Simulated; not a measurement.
# SnCl2 monolayer (1T): phonons and vibrational spectra, part 2 of 2

Aim: the phonons of SnCl2 monolayer (1T) at a cell relaxed beforehand at this level. After the zone centre comes a 3×3×1 q mesh on a 9×9×1 k mesh.

DFT PBE, scalar-relativistic, plane waves, PAW.

So far. Step 2 (Zone-centre response): Before it was imposed, the acoustic sum rule was missed by 4.3e-4 eV/Å² and the charge sum rule by 1.6e-5 e. Small misses are needed for a sound result but don't prove that mesh and cutoff are converged. The lowest optical mode is real, 35.2 cm⁻¹.

### Step 3. The dispersion

Stability and thermal properties need the whole zone. Linear response on a 3×3×1 q mesh gives force constants as far as a supercell of that size would, and the tensors from the zone-centre run are typed in so that the long-range dipole term is interpolated apart.

File input.yaml:

```yaml
crystal:
  lattice:
    - [4.2967131704, 0.0, 0.0]
    - [-2.1483565852, 3.7210627583, 0.0]
    - [0.0, 0.0, 29.2]
  atoms:
    - { symbol: Sn, position: [0.0, 0.0, 0.3424657534] }
    - { symbol: Cl, position: [0.3333333333, 0.6666666667, 0.3934003927] }
    - { symbol: Cl, position: [0.6666666667, 0.3333333333, 0.2915311141] }
  periodic: [true, true, false]
kpoints:
  mp_grid: { grid: [9, 9, 1] }
hamiltonian:
  xc: pbe
scf:
  occupations: { method: fixed }
output:
  eigenvalues: true
phonons:
  method: dfpt
  qmesh: [3, 3, 1]
  temperatures: { t_max: 1000, t_step: 50 }
  qpath:
    path:
      - [0.0, 0.0, 0.0]
      - [0.5, 0.0, 0.0]
      - [0.33333333, 0.33333333, 0.0]
      - [0.0, 0.0, 0.0]
    npoints: 10
  isolated: true
  non_analytic_term:
    high_frequency_dielectric_tensor: [[1.7348, 0.0, 0.0], [0.0, 1.7348, 0.0], [0.0, 0.0, 1.1387]]
    born_effective_charges:
      - { species: Sn, tensor: [[4.155, 0.0, 0.0], [0.0, 4.155, 0.0], [0.0, 0.0, 0.5232]] }
      - { species: Cl, tensor: [[-2.0775, 0.0, 0.0], [0.0, -2.0775, 0.0], [0.0, 0.0, -0.2616]] }
      - { species: Cl, tensor: [[-2.0775, 0.0, 0.0], [0.0, -2.0775, 0.0], [0.0, 0.0, -0.2616]] }
    source: "zone-centre run at this cell"
```

Command:

```console
dft run input.yaml --threads 8 --pin off --max-ram 14336MiB --backend cpu --events-out ev --progress --plain --runs-dir out
```

Numbers of over 12 decimals in the logs are rounded to 6 here.

Log:

```text
Warning: phonons: the dynamical matrix that this run interpolates holds no multipole term above the dipole-dipole one, and a site of this crystal is no centre of inversion, so its interpolated transverse optical and acoustic branches and sound speeds can stay off near Gamma, and the density of states and the thermodynamics with them. What a run solves at a wave vector of phonons.qpoints, Gamma apart, where the deck admits one, is free of this, and under fd what a larger phonons.supercell samples
[...]
Crystal: 3 atoms, lattice volume = 466.860 Å³
Basis set: ecut = 420 eV, 9067 PW (Γ), exchange–correlation on 60×60×400 points (8 copies of the dense FFT grid, shifted against one another)
Bands: 18, of which v1, the nominal top of the filled ones, is band 14 counted from 1 (13 counted from 0)
Symmetry: 12 space group operations
k-points: 12 of 81 (irreducible under 6 space group operations, time reversal used)
[...]
SCF iter   1: F=—  HF=-8186.150261 eV  |F-HF|=—  |Δ(HF+E_count)|=         —  Δρ=3.57e-4  dr2=2.03e-3  ethr=1.77e-3  ⟨swp⟩=6.2  Hψ=1087  notcnv=0  defer=21
[...]
SCF iter   9: F=-8186.149573 eV  HF=-8186.149573 eV  |F-HF|=1.18e-11  |Δ(HF+E_count)|=  3.91e-11  Δρ=9.32e-9  dr2=5.11e-13  ethr=1.00e-12  ⟨swp⟩=23.0  Hψ=2041  notcnv=0
SCF 1 converged in 9 iterations: F = -8186.149573 eV  dr2 = 5.11e-13
[...]
NSCF: frozen V_eff on 12 k-points
[...]
DFPT response loops at q = (0, 0, 0) (fractional): preconditioner auto → none (the input reference at scf.mixing.eps_inf says where Resta's filter doesn't serve); β = 0.50; Broyden in place of MSR1
[...]
SCF converged after 9 iterations
Free energy (F): -8186.149573 eV
[...]
Internal energy: -8186.149573 eV  (E = F + TS)
E sigma→0 (E₀):  -8186.149573 eV
Fermi energy:    -6.780967 eV
[...]
--- Band table (eV; the first three rows and the last of 12) ---
  k-point 0: bands = [... 10 lower, -8.7161, -8.7161, -8.4429, -7.5672, -4.4053, -2.7212, -2.7212, -0.5108]
  k-point 1: bands = [... 10 lower, -8.7877, -8.6279, -8.4350, -7.3679, -4.1355, -2.8525, -2.6112, -0.3187]
  k-point 2: bands = [... 10 lower, -8.9765, -8.5848, -8.4376, -7.1192, -3.7019, -2.7835, -2.3562, 0.0205]
  k-point 11: bands = [... 10 lower, -9.5790, -8.5198, -8.5198, -6.7810, -2.3281, -2.3281, -2.1789, 1.2068]
--- Phonons (Γ-DFPT): 6 representative perturbations + reference (Σ response iterations 24) ---
  ASR residual: 4.461e-5 → 0.000e0 eV/Å²; symmetrization residual: 2.617e-5 eV/Å²
[...]
ASR residual per site (eV/Å²): 4.46e-5 2.01e-5 7.41e-6
  Γ frequencies (cm⁻¹): 0.00 0.00 0.00 35.22 35.22 137.49 137.49 164.67 194.90
--- Phonons (arbitrary-q DFPT): 3 irreducible q on the 3×3×1 mesh ---
  q = [0.0000, 0.0000, 0.0000] (star 1, of the zone-centre solve; hermiticity 8.44e-6, symmetrization 6.02e-12, taken by the last average 9.78e-7): -0.00 0.00 0.00 35.22 35.22 137.49 137.49 164.67 194.90
  q = [0.0000, 0.3333, 0.0000] (star 6, 9 solved perturbations on 45 of 81 k-point pairs; hermiticity 5.41e-6, symmetrization 4.83e-10, taken by the last average 8.69e-7): -38.64 -28.01 44.63 62.46 73.18 126.85 150.19 163.34 190.45
  q = [0.3333, 0.3333, 0.0000] (star 2, 6 solved perturbations in 192 linear systems a pass and spin channel, the states on 45 of 81 k-point pairs; hermiticity 1.18e-5, symmetrization 1.23e-6, taken by the last average 2.74e-6): -69.95 46.86 78.73 78.73 88.72 88.72 147.68 147.68 178.30
  sum rule: each row above includes the acoustic sum rule's correction from the zone centre's row sums; it moved no ω² by more than (0.39 cm⁻¹)²
  mesh force constants: q→R imaginary residual 0.00e0; ASR residual 4.461e-5 → 0.000e0 eV/Å²; symmetrization residual 1.332e-15 eV/Å²
  interpolated dispersion: 31 rows × 9 modes
  density of states and harmonic sums: on the 18×18×1 q-mesh, interpolated from the force constants of a 3×3×1 supercell (with the dipole–dipole term of supplied tensors)
  largest difference from the sums on the solved wave vectors: F 2.67e-1 eV, S 3.47e-4 and C_V 8.00e-5 eV/K
  zero-point energy: 0.052337 eV/cell   skipped modes (ω ≤ 0): 37, of them read as no rigid motion or as one in doubt: 34 (9.506e-1 modes/cell left out, lowest -75.10 cm⁻¹)   left out of the sums: 1.07e-1 of the cell's modes: C_V's classical limit lies that fraction below 3 k_B per atom; for a crystal, a wire or a layer, F and S can be off by more, and a phonons.interpolated_qmesh denser along its periods is the remedy for the sampling
```

It took 95 s on 8 threads of Arm Neoverse V2, shared host; peak memory 1.9 GiB.

This step gave:

| Item | Value |
| --- | --- |
| sum-rule residual before enforcement | 4.46e-5 eV/Å² |
| lowest frequency on the path | -75.10 cm⁻¹ |
| highest frequency on the path or at a solved wavevector | 194.9 cm⁻¹ |
| lowest mode on the q mesh (acoustic modes at Γ apart) | -69.95 cm⁻¹ |

Frequencies (cm⁻¹) solved at each irreducible wavevector; negative means imaginary. Frequencies by wavevector, by row:

```
q in reciprocal lattice units  star  mode 1  mode 2  mode 3  mode 4  mode 5  mode 6  mode 7  mode 8  mode 9
                        0 0 0     1       0       0       0    35.2    35.2   137.5   137.5   164.7   194.9
                   0 0.3333 0     6   -38.6     -28    44.6    62.5    73.2   126.8   150.2   163.3   190.4
              0.3333 0.3333 0     2     -70    46.9    78.7    78.7    88.7    88.7   147.7   147.7   178.3
```

Interpolated from a 3×3×1 q mesh, with the LO-TO term (at Γ the limit along the path; where Γ stands inside the path, tables give the limit on arrival). Phonon branches along the path, in cm⁻¹:

```csv
point,branch 1,branch 2,branch 3,branch 4,branch 5,branch 6,branch 7,branch 8,branch 9
Γ,0,0,0,35,35,138,138,165,195
M,-75,-66,45,54,90,126,137,173,193
K,-70,47,79,79,89,89,148,148,178
Γ,0,0,0,35,35,138,138,165,195
```

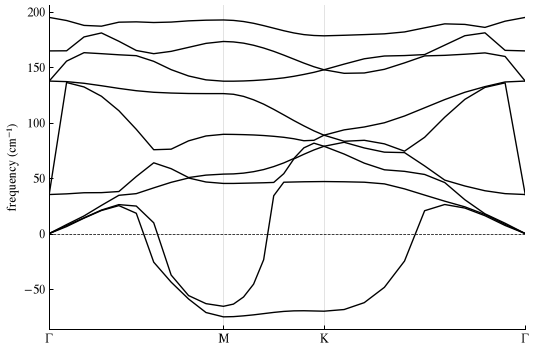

Phonon branches along the path.

The phonon density of states has structure finer than the step of the table below, so its rows give means over 20 cm⁻¹, whole bins alone (the curve runs from -77.5 to 198 cm⁻¹). Peaks (cm⁻¹: height): 22.5: 0.0504, 47.5: 0.107, 87.5: 0.0541, 127.5: 0.0480, 142.5: 0.0546, 162.5: 0.132, 187.5: 0.0945.

Tetrahedra on a 18×18×1 mesh, mean over bins of 5 cm-1. Interpolated from a 3×3×1 q mesh. Table of phonon density of states by wavenumber; means over each step:

```csv
wavenumber (cm⁻¹),phonon density of states (1/cm⁻¹/cell)
-60,0.0210
-40,0.0114
-20,0.00672
0,0.00852
20,0.0329
40,0.0561
60,0.0506
80,0.0416
100,0.0204
120,0.0359
140,0.0365
160,0.0603
180,0.0482
```

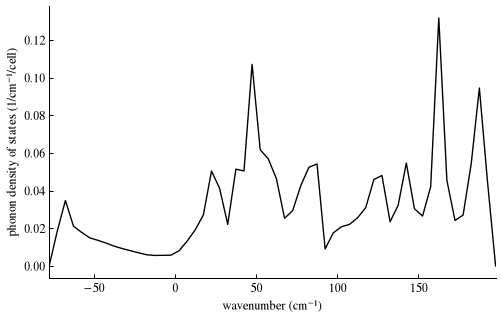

Phonon density of states, plotted against wavenumber.

The partial phonon density of states has structure finer than the step of the table below, so its rows give means over 20 cm⁻¹, whole bins alone (the curve runs from -80.5 to 215 cm⁻¹). Peaks (cm⁻¹: height): Cl -67.5: 0.0367, 51.4: 0.0350, 114.5: 0.0438, 123.8: 0.0592, 138.6: 0.0513, 160.9: 0.0996, 185.1: 0.0421; Sn 21.6: 0.0337, 45.8: 0.0828, 86.6: 0.0216, 160.9: 0.0203.

Phonopy on the run's constants, 15x15x1 mesh, Gaussian sigma 2.1 cm-1. Interpolated from a 3×3×1 q mesh. Table of partial phonon density of states by wavenumber; means over each step; values in 1/cm⁻¹/cell:

```csv
wavenumber (cm⁻¹),Cl,Sn
-60,0.0215,0.00306
-40,0.00846,0.00274
-20,0.00539,0.00241
0,0.00150,0.00246
20,0.0130,0.0211
40,0.0209,0.0421
60,0.0207,0.0258
80,0.0222,0.0146
100,0.0215,0.00686
120,0.0348,0.00177
140,0.0363,0.00296
160,0.0473,0.0122
180,0.0292,0.00939
200,0.0140,0.00225
```

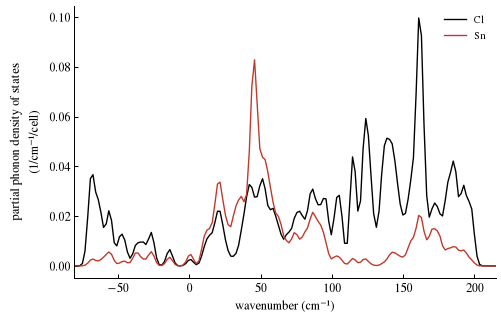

Partial phonon density of states, plotted against wavenumber.

Symmetry leaves 3 wavevectors to solve. The lowest mode among them, the acoustic zeros apart, lies at q = (0.333, 0.333, 0) and is imaginary, 70.0i cm⁻¹, so the energy falls along it. Between them the interpolated path dips to 75i cm⁻¹.

### Step 4. Another isotope, element Cl, natural mass 35.45 amu

An isotope changes the mass and not the force constants, so no new electronic calculation is needed; the shifts show which modes move this element.

The same force constants with the mass of Cl changed from 35.450 to 36.966 u (phonopy, no LO-TO term). Both lists are sorted by frequency; levels can cross, so a row need not hold one and the same mode. Modes under 3 cm⁻¹ are left out. Isotope shifts, by row:

| q | rank | natural mass (cm⁻¹) | changed mass (cm⁻¹) |
| --- | --- | --- | --- |
| 0 0 0 | 4 | 35.22 | 34.77 |
| 0 0 0 | 5 | 35.22 | 34.77 |
| 0 0 0 | 6 | 137.5 | 134.6 |
| 0 0 0 | 7 | 137.5 | 134.6 |
| 0 0 0 | 8 | 164.7 | 161.3 |
| 0 0 0 | 9 | 194.9 | 192.4 |
| 0 0.3333 0 | 1 | -38.64 | -38.16 |
| 0 0.3333 0 | 2 | -28.01 | -27.6 |
| 0 0.3333 0 | 3 | 44.63 | 44.25 |
| 0 0.3333 0 | 4 | 62.46 | 61.98 |
| 0 0.3333 0 | 5 | 73.18 | 72.38 |
| 0 0.3333 0 | 6 | 126.8 | 124.2 |
| 0 0.3333 0 | 7 | 150.2 | 147.5 |
| 0 0.3333 0 | 8 | 163.3 | 160.6 |
| 0 0.3333 0 | 9 | 190.4 | 187.6 |
| 0.3333 0.3333 0 | 1 | -69.95 | -68.5 |
| 0.3333 0.3333 0 | 2 | 46.86 | 46.86 |
| 0.3333 0.3333 0 | 3 | 78.73 | 77.92 |
| 0.3333 0.3333 0 | 4 | 78.73 | 77.92 |
| 0.3333 0.3333 0 | 5 | 88.72 | 87.35 |
| 0.3333 0.3333 0 | 6 | 88.72 | 87.35 |
| 0.3333 0.3333 0 | 7 | 147.7 | 145.3 |
| 0.3333 0.3333 0 | 8 | 147.7 | 145.3 |
| 0.3333 0.3333 0 | 9 | 178.3 | 174.6 |

A mode of this element alone would shift by -2.07 %. The highest zone-centre frequency without the field goes from 194.9 to 192.4 cm⁻¹ (-1.3 %). The product of the frequency ratios over all optical modes at Γ is 0.903; the product rule, (m/m′)^(3k/2) (M′/M)^(3/2) with k = 2 such atoms and M the mass of the cell, gives 0.903.

### Step 5. Another isotope, element Sn, natural mass 118.71 amu

The same for Sn, from 118.71 to 123.91 u.

A mode of this element alone would shift by -2.12 %. The highest zone-centre frequency without the field goes from 194.9 to 193.4 cm⁻¹ (-0.8 %). The product of the frequency ratios over all optical modes at Γ is 0.977; the product rule, (m/m′)^(3k/2) (M′/M)^(3/2) with k = 1 such atoms and M the mass of the cell, gives 0.977.

### Step 6. Results

```json
{
  "space group (within 0.01 Å)": "P-3m1",
  "area per atom": "5.33 Å²",
  "gap on the k-mesh": "2.38 eV",
  "highest optical mode at the zone centre (no LO-TO term)": "195 cm⁻¹",
  "lowest optical zone-centre mode": "35.2 cm⁻¹",
  "largest Born charge (third of the trace)": "2.94 e",
  "lowest mode on the q mesh (acoustic modes at Γ apart)": "-70.0 cm⁻¹",
  "highest frequency on the path or at a solved wavevector": "195 cm⁻¹",
  "imaginary modes on the 3×3×1 q mesh": "yes"
}
```

**Reading.** Modes are clearly imaginary (beyond 10i cm⁻¹) at 2 of the 3 irreducible wavevectors, most at q = (0.333, 0.333, 0) (70.0i cm⁻¹), so this structure is not a minimum of the energy. Without the field, the optical modes at Γ span 35 to 195 cm⁻¹. The strongest infrared line is at 35 cm⁻¹. Averaged over orientations, the strongest Raman line at 532 nm and 300 K is at 138 cm⁻¹. In a sheet or slab the interpolated bending branch near Γ is rough, since the rotational sum rule isn't imposed. Dielectric tensors refer to the cell with its vacuum. Spin-orbit coupling is left out, which can matter for the heavy elements here. The starting cell was built on a prototype and not taken from a measurement. These are harmonic frequencies at zero temperature: anharmonic shifts, linewidths and thermal expansion are left out.

[Logs are printed without paths, hosts, clocks, repeated set-up lines and the standing remarks that a program may print on its own settings, such as how far it seeks lower states.]

[Hosts, paths, dates, database ids (printed as entryN), source tags and the programs' standing remarks are cut or masked in the printed files.]
